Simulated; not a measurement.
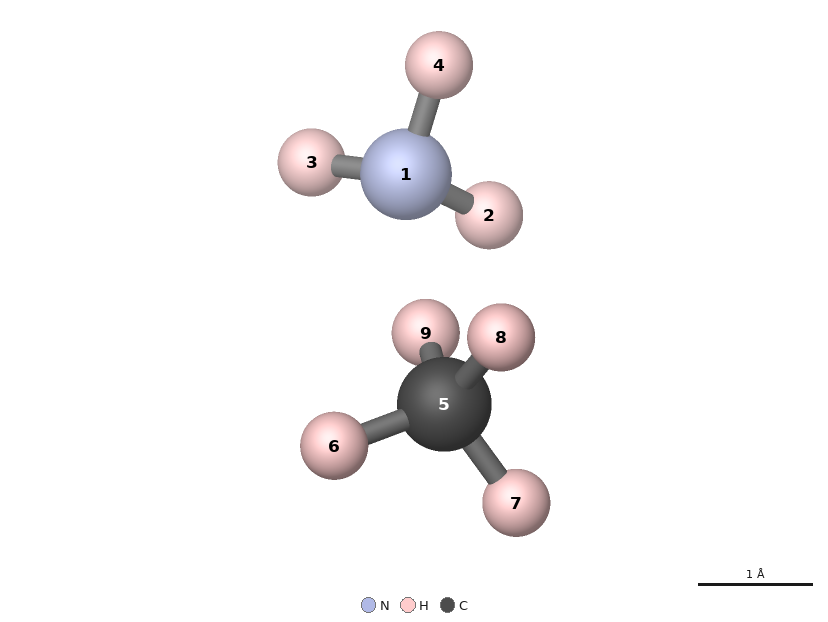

The geometry was computed by an optimisation with PBE-D4/def2-SVP. No frequency run is at hand to confirm it as a minimum.

Give the bond lengths.

```
 bond  length (Å)   order
N1–H2       1.030  single
N1–H3       1.030  single
N1–H4       1.030  single
C5–H6       1.107  single
C5–H7       1.107  single
C5–H8       1.107  single
C5–H9       1.110  single
```

The run behind this (9 atoms in its input) took 13 s (wall time) on 2 threads (processor not recorded). The program was a development build.
